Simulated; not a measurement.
# Au wire along [110], 4 atoms a period: bands by functional and under strain, part 2 of 4

Aim: is the Au wire along [110], 4 atoms a period a metal or a semiconductor?

DFT PBE, plane waves, PAW; relaxation of a wire's period (the session's first sound run).

So far. Step 2 (Relaxation of atoms and period): The cell's length comes to 2.704 Å with spin left out.

## (3) Bands of the perfect wire

This step: DFT PBE, plane waves, PAW; channels and complex bands of a perfect wire.

At the relaxed period the Bloch states of the perfect wire are found at each energy: those that move forward count the open channels, and those that decay describe how a disturbance dies away inside the wire itself. An energy step of 0.035 eV is under the 0.039 eV that the program asks for its thermal average at 300 K.

input.yaml reads:

```yaml
crystal:
  lattice:
    - [8.88, 0.0, 0.0]
    - [0.0, 11.212, 0.0]
    - [0.0, 0.0, 2.7040281203]
  atoms:
    - { symbol: Au, position: [0.386950816, 0.681461528, 0.0] }
    - { symbol: Au, position: [0.372069701, 0.431110389, 0.0] }
    - { symbol: Au, position: [0.613049184, 0.31856936, 0.5] }
    - { symbol: Au, position: [0.627930299, 0.568920499, 0.5] }
kpoints:
  mp_grid: { grid: [1, 1, 30] }
  band_path: { path: ["Γ", Z], npoints: 50 }
scf:
  occupations: { method: fermi_dirac, width: 0.05 }
hamiltonian:
  xc: pbe
output:
  transmission:
    e_range: [-2, 2]
    de: 0.035
    kmesh: [1, 1]
    reduced_basis: true
    leads: [[0, 0]]
  dos: { e_range: [-5, 4] }
  write_potential: true
  write_density: true
  volumetric_format: npy
  elf: true
```

Launch:

```
dft run input.yaml --threads 8 --pin off --max-ram 16384MiB --backend cpu --events-out ev --progress --plain --runs-dir out
```

Numbers of over 12 decimals in the logs are rounded to 6 here.

The log of the run:

```text
[...]
Crystal: 4 atoms, lattice volume = 269.220 Å³
Basis set: ecut = 420 eV, 5313 PW (Γ)
Bands: 46, of which v1, the nominal top of the filled ones, is band 38 counted from 1 (37 counted from 0)
Symmetry: 4 space group operations
[...]
k-points: 16 of 30
[...]
SCF iter   1: F=—  HF=-52594.240649 eV  |F-HF|=—  |Δ(HF+E_count)|=         —  Δρ=2.09e-3  dr2=1.69e-2  ethr=1.77e-3  ⟨swp⟩=7.1  Hψ=3035  notcnv=0  defer=3
[...]
SCF iter   8: F=-52594.245314 eV  HF=-52594.245314 eV  |F-HF|=8.04e-9  |Δ(HF+E_count)|=   9.84e-9  Δρ=1.80e-6  dr2=1.64e-8  ethr=1.32e-10  ⟨swp⟩=12.2  Hψ=2115  notcnv=0
SCF 1 converged in 8 iterations: F = -52594.245314 eV  dr2 = 1.64e-8
[...]
NSCF: frozen V_eff on 51 k-points
transmission: 4 of 24 steps passed
transmission: 8 of 24 steps passed
[...]
transmission: 24 of 24 steps passed
WARN: The output density's exchange-correlation potential varies sharply where the density is thin. Do not read a vacuum level from v_tot or v_xc, or from such a field of the output density. On a cell that repeats whose density bears no net charge and no dipole along the vacuum's axis use v_es (v_loc + v_h of the components); under efield.dipole_correction with no amplitude use v_es + v_field, which holds any externa [...]
SCF converged after 8 iterations
Free energy (F): -52594.245314 eV
[...]
Internal energy: -52594.229449 eV  (E = F + TS)
E sigma→0 (E₀):  -52594.237381 eV
Entropy (-TS):   -0.015865 eV (-3.966 meV/atom)
Fermi energy:    1.209565 eV
[...]
--- Band table (eV; the first three rows and the last of 16) ---
  k-point 0: bands = [... 34 lower, -0.2934, -0.2105, 0.0014, 0.0606, 0.2806, 1.1965, 3.0523, 3.3252, ... 4 higher]
  k-point 1: bands = [... 34 lower, -0.3070, -0.2413, -0.0256, 0.0193, 0.3246, 1.2296, 3.1089, 3.3787, ... 4 higher]
  k-point 2: bands = [... 34 lower, -0.3284, -0.3053, -0.0895, -0.0811, 0.4341, 1.3212, 3.2693, 3.5314, ... 4 higher]
  k-point 15: bands = [... 34 lower, 0.2210, 0.2210, 3.2663, 3.2663, 4.8225, 4.8225, 5.8735, 5.8735, ... 4 higher]
--- Transmission ---
  basis      : 873 plane waves across, 4 finite elements along
  points     : 1, standing for a mesh of 1 x 1
  filling    : by the input's occupations and mesh, since the crystals that have channels conduct as metals do. If one of these is a semiconductor, that mesh has misplaced its level
  energies   : 115 from -2.000000 to 1.990000 eV about the Fermi level, 0.035000 eV apart; the leads are filled to 0.000000 eV, and channels, transmission and decay are at -0.005000 eV
  crystal 0  : Au4, at the sites [0, 0], period 2.7040 Å: whole cells are its period
    offset         : up to 0.0000 Å between an atom of the period and one for which it stands
    filled         : 14.8 meV under the level at which it is neutral
    channels       : 4.000000e0 a spin
    conductance    : 2.8207e14 S/m² at 300 K; may be off by some 0.0 % by where its bands' edges are placed, 3.4 % from the distance to neutral
```

It took 28 s on 8 threads of AMD EPYC 9R45, shared host; peak memory 2.5 GiB.

Numbers from this step:

```
energy at zero smearing                                  : -52594.2374 eV
channels at the energy nearest the Fermi level, one spin : 4
conductance of the lead as this run defines it           : 3.625 G₀
band gap                                                 : 0 eV
```

Open channels of the lead, one spin against energy, zero at the Fermi level:

| energy (eV) | open channels of the lead, one spin |
| --- | --- |
| -2.000 | 11 |
| -1.510 | 6 |
| -0.985 | 4 |
| -0.495 | 3 |
| -0.005 | 4 |
| 0.485 | 4 |
| 1.010 | 4 |
| 1.500 | 4 |

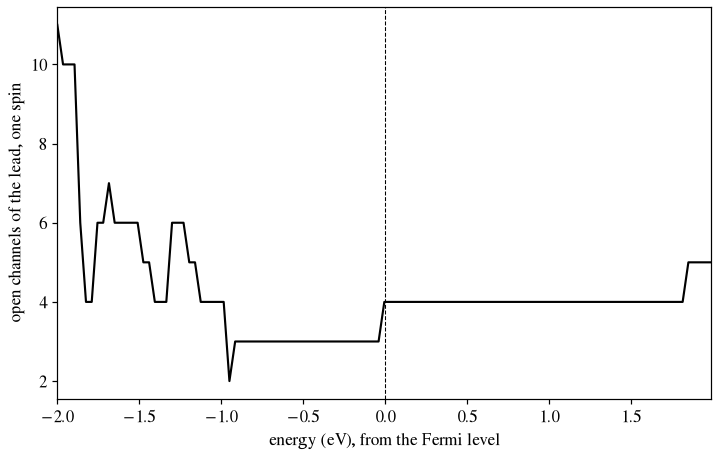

Open channels of the lead, one spin, plotted against energy.

The slowest values at each energy, most degenerate partners merged, listed up to 1.5 1/Å. The Im kz of the slowest decaying states by energy, zero at the Fermi level:

| energy (eV) | decay 1 (Å⁻¹) | decay 2 (Å⁻¹) | decay 3 (Å⁻¹) | decay 4 (Å⁻¹) |
| --- | --- | --- | --- | --- |
| -2.000 | 0.0091 | 0.0923 | 0.200 | 0.428 |
| -1.510 | 0.0302 | 0.171 | 0.281 | 0.486 |
| -0.985 | 0.0804 | 0.141 | 0.203 | 0.252 |
| -0.495 | 0.216 | 0.299 | 0.305 | 0.306 |
| -0.005 | 0.308 | 0.334 | 0.338 | 0.452 |
| 0.485 | 0.298 | 0.329 | 0.350 | 0.540 |
| 1.010 | 0.259 | 0.298 | 0.341 | 0.552 |
| 1.500 | 0.180 | 0.240 | 0.313 | 0.554 |

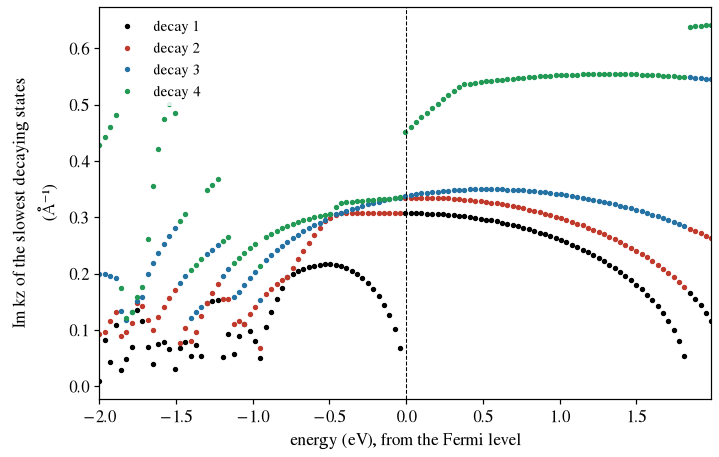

Im kz of the slowest decaying states against energy.

The electronic bands at the labelled points (eV, zero at the Fermi level):

| point | band 35 | band 36 | band 37 | band 38 | band 39 | band 40 | band 41 | band 42 |
| --- | --- | --- | --- | --- | --- | --- | --- | --- |
| Γ | -1.50 | -1.42 | -1.21 | -1.15 | -0.93 | -0.01 | 1.84 | 2.12 |
| Z | -0.99 | -0.99 | 2.06 | 2.06 | 3.61 | 3.61 | 4.66 | 4.66 |

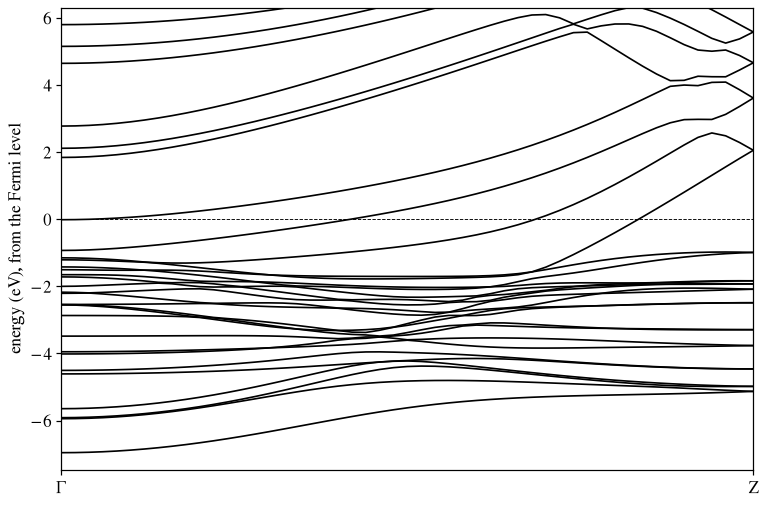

Electronic bands along the path.

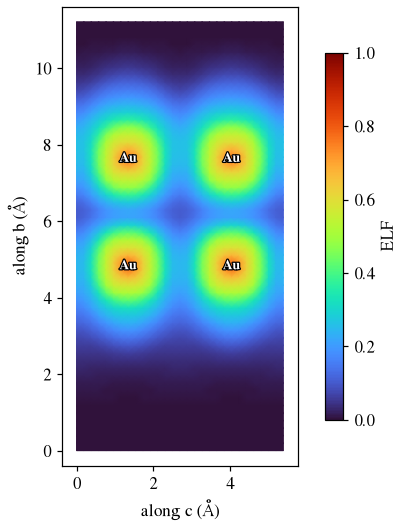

ELF in the cb plane at fractional x = 0.372, with atoms of Au within 0.2 Å of it. It is the smooth field of the valence electrons, not physical close to the nuclei. The map starts off the cell's origin, so that atoms lie inside it.

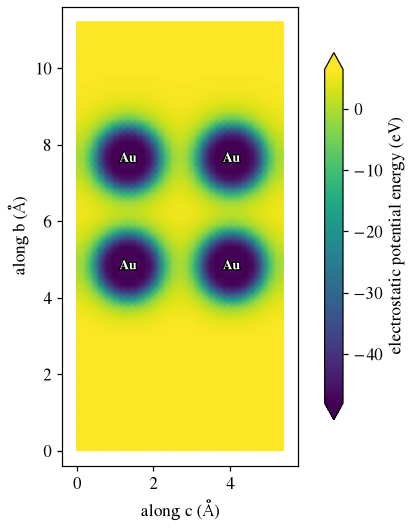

Electrostatic potential energy in the cb plane at fractional x = 0.372, with atoms of Au within 0.2 Å of it. With pseudopotentials it is smooth inside the atoms' cores, unlike the true potential. The map starts off the cell's origin, so that atoms lie inside it.

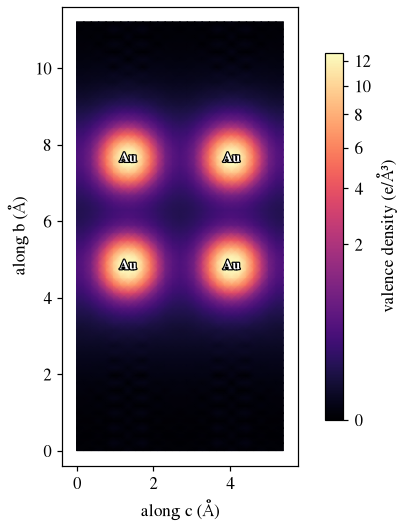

Valence density in the cb plane at fractional x = 0.372, with atoms of Au within 0.2 Å of it. It is the smooth field of the valence electrons, not physical close to the nuclei. The map starts off the cell's origin, so that atoms lie inside it. The colour scale is stretched toward low values.

By hand: the program gives 2.8207 × 10^14 S/m² over the cell's cross-section of 99.56 Å² = 9.956 × 10^-19 m², so one cell conducts 2.808 × 10^-4 S. Divided by G0 = 2e²/h = 7.748 × 10^-5 S this is 3.62 G0, a resistance of 3.56 kΩ.

At the computed energy nearest the Fermi level there are 4 channels a spin, and the thermal average gives 3.62 G₀.

## (4) Another level of theory, level LDA, cutoff 420 eV

This step: DFT LDA, plane waves, PAW; bands of a perfect wire at the PBE geometry.

The atoms stay at the PBE geometry and the functional changes. At fixed atoms LDA and the gradient-corrected functionals usually give like bands; this run checks that. Against the first PBE run of this kind, the mesh along the wire has 23 points against 30.

input.yaml, the sections that differ from step 3:

```yaml
kpoints:
  mp_grid: { grid: [1, 1, 23] }
  band_path: { path: ["Γ", Z], npoints: 50 }
hamiltonian:
  xc: lda
# crystal, scf: as in step 3
# output: removed
```

The log of the run:

```text
[...]
Crystal: 4 atoms, lattice volume = 269.220 Å³
Basis set: ecut = 420 eV, 5313 PW (Γ)
Bands: 46, of which v1, the nominal top of the filled ones, is band 38 counted from 1 (37 counted from 0)
Symmetry: 4 space group operations
[...]
k-points: 12 of 23
[...]
SCF iter   1: F=—  HF=-51455.101871 eV  |F-HF|=—  |Δ(HF+E_count)|=         —  Δρ=4.05e-3  dr2=4.66e-2  ethr=1.77e-3  ⟨swp⟩=6.9  Hψ=2270  notcnv=0  defer=2
[...]
SCF iter   8: F=-51455.094141 eV  HF=-51455.094141 eV  |F-HF|=6.08e-9  |Δ(HF+E_count)|=   2.73e-8  Δρ=3.98e-6  dr2=6.55e-8  ethr=1.32e-10  ⟨swp⟩=10.5  Hψ=1903  notcnv=0
SCF 1 converged in 8 iterations: F = -51455.094141 eV  dr2 = 6.55e-8
[...]
SCF converged after 8 iterations
Free energy (F): -51455.094141 eV
[...]
Internal energy: -51455.072306 eV  (E = F + TS)
E sigma→0 (E₀):  -51455.083224 eV
Entropy (-TS):   -0.021836 eV (-5.459 meV/atom)
Fermi energy:    0.830679 eV
[...]
--- Band table (eV; the first three rows and the last of 12) ---
  k-point 0: bands = [... 34 lower, -0.6357, -0.5556, -0.3443, -0.2857, -0.1228, 0.7951, 2.6530, 2.9822, ... 4 higher]
  k-point 1: bands = [... 34 lower, -0.6606, -0.6080, -0.3906, -0.3557, -0.0480, 0.8508, 2.7502, 3.0751, ... 4 higher]
  k-point 2: bands = [... 34 lower, -0.7512, -0.6669, -0.5250, -0.4552, 0.1208, 0.9979, 3.0166, 3.3323, ... 4 higher]
  k-point 11: bands = [... 34 lower, -0.1835, -0.1293, 2.3015, 3.2956, 3.8606, 4.8951, 4.9771, 5.8291, ... 4 higher]
```

Wall time 1.3 s (8 threads); peak memory 0.88 GiB; 8.6 s of CPU time.

Numbers from this step:

```
energy at zero smearing : -51455.0832 eV
```

Electronic bands along the path, in eV, zero at the Fermi level:

| point | band 35 | band 36 | band 37 | band 38 | band 39 | band 40 | band 41 | band 42 |
| --- | --- | --- | --- | --- | --- | --- | --- | --- |
| Γ | -1.47 | -1.39 | -1.17 | -1.12 | -0.95 | -0.04 | 1.82 | 2.15 |
| Z | -0.97 | -0.97 | 2.01 | 2.01 | 3.55 | 3.55 | 4.60 | 4.60 |

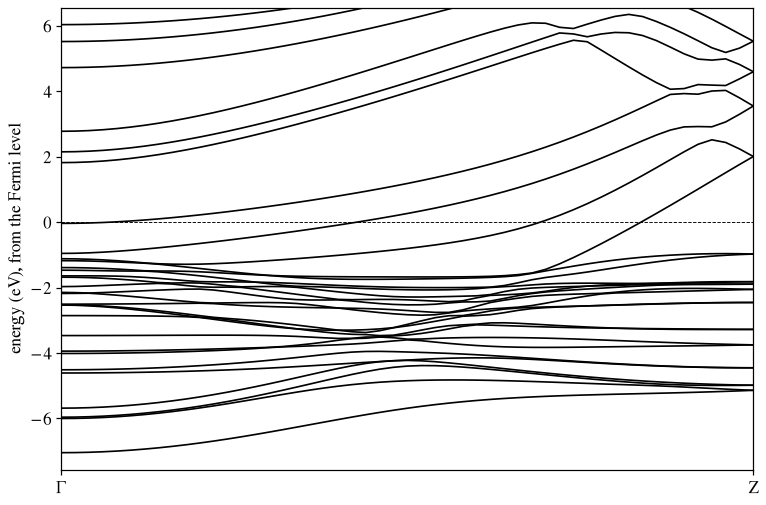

Electronic bands along the path.

Bands cross the Fermi level, as under PBE at the relaxed period.

## (5) Levels at the same atoms, level PBEsol, cutoff 420 eV

This step: DFT PBEsol, plane waves, PAW; bands of a perfect wire at the PBE geometry.

The atoms stay at the PBE geometry and the functional changes. At fixed atoms LDA and the gradient-corrected functionals usually give like bands; this run checks that. Against the first PBE run of this kind, the mesh along the wire has 23 points against 30.

input.yaml: that of step 4 with these lines changed.

```diff
@@ -16,2 +16,2 @@
 hamiltonian:
-  xc: lda
+  xc: pbesol
```

The log of the run:

```text
[...]
Crystal: 4 atoms, lattice volume = 269.220 Å³
Basis set: ecut = 420 eV, 5313 PW (Γ)
Bands: 46, of which v1, the nominal top of the filled ones, is band 38 counted from 1 (37 counted from 0)
Symmetry: 4 space group operations
[...]
k-points: 12 of 23
[...]
--- Band table (eV; the first three rows and the last of 12) ---
  k-point 0: bands = [... 34 lower, -0.4009, -0.3193, -0.1074, -0.0482, 0.1492, 1.0750, 2.9229, 3.2505, ... 4 higher]
  k-point 1: bands = [... 34 lower, -0.4212, -0.3715, -0.1518, -0.1175, 0.2224, 1.1305, 3.0199, 3.3428, ... 4 higher]
  k-point 2: bands = [... 34 lower, -0.5143, -0.4265, -0.2858, -0.2095, 0.3907, 1.2775, 3.2859, 3.5986, ... 4 higher]
  k-point 11: bands = [... 34 lower, 0.0618, 0.1165, 2.5563, 3.5450, 4.1330, 5.1584, 5.2753, 6.1210, ... 4 higher]
[key lines of the parts left out:]
SCF converged after 8 iterations
Free energy (F): -52024.310676 eV
Fermi energy:    1.106909 eV
```

Run time: 1.3 s. Hardware: 8 threads; peak memory 0.88 GiB.

Electronic bands along the path, in eV, zero at the Fermi level:

| point | band 35 | band 36 | band 37 | band 38 | band 39 | band 40 | band 41 | band 42 |
| --- | --- | --- | --- | --- | --- | --- | --- | --- |
| Γ | -1.51 | -1.43 | -1.21 | -1.16 | -0.96 | -0.03 | 1.82 | 2.14 |
| Z | -1.00 | -1.00 | 1.98 | 1.98 | 3.55 | 3.55 | 4.62 | 4.62 |

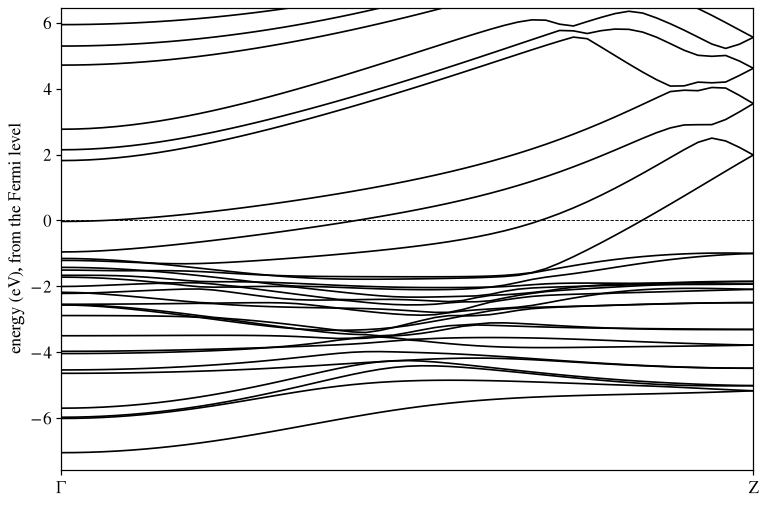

Electronic bands along the path.

Bands cross the Fermi level, as under PBE at the relaxed period.

## (6) Levels at the same atoms, level r2SCAN, cutoff 500 eV

This step: DFT r2SCAN, plane waves, PAW; bands of a perfect wire at the PBE geometry.

The atoms stay at the PBE geometry and the functional changes. r2SCAN also reads the kinetic-energy density; it often gives larger moments and wider gaps than PBE, at a higher cost. Against the first PBE run of this kind, the cutoff is 500 eV against 420 and the mesh along the wire has 23 points against 30.

input.yaml: that of step 5 with these lines changed.

```diff
@@ -16,2 +16,2 @@
 hamiltonian:
-  xc: pbesol
+  xc: r2scan
```

The log of the run:

```text
[...]
Crystal: 4 atoms, lattice volume = 269.220 Å³
Basis set: ecut = 500 eV, 6765 PW (Γ), exchange–correlation on 288×360×80 points (64 copies of the dense FFT grid, shifted against one another)
Bands: 46, of which v1, the nominal top of the filled ones, is band 38 counted from 1 (37 counted from 0)
Symmetry: 4 space group operations
[...]
k-points: 12 of 23
[...]
--- Band table (eV; the first three rows and the last of 12) ---
  k-point 0: bands = [... 34 lower, -0.5852, -0.4982, -0.2697, -0.2083, 0.1498, 1.1449, 3.1281, 3.4499, ... 4 higher]
  k-point 1: bands = [... 34 lower, -0.5692, -0.5501, -0.3074, -0.2754, 0.2191, 1.1999, 3.2236, 3.5410, ... 4 higher]
  k-point 2: bands = [... 34 lower, -0.6925, -0.5732, -0.4417, -0.3326, 0.3888, 1.3487, 3.4878, 3.7952, ... 4 higher]
  k-point 11: bands = [... 34 lower, -0.0529, 0.0028, 2.7530, 3.8179, 4.3777, 5.4667, 5.5323, 6.4294, ... 4 higher]
[key lines of the parts left out:]
SCF converged after 9 iterations
Free energy (F): -52650.360739 eV
Fermi energy:    1.173906 eV
```

Run time: 2.8 s. Hardware: 8 threads; peak memory 1.5 GiB; 20 s of CPU time.

Bands cross the Fermi level, as under PBE at the relaxed period.

(Continued in part 3 of 4.)

[Logs are printed without paths, hosts, clocks, repeated set-up lines and the standing remarks that a program may print on its own settings, such as how far it seeks lower states.]

[Hosts, paths, dates, database ids (printed as entryN), source tags and the programs' standing remarks are cut or masked in the printed files.]
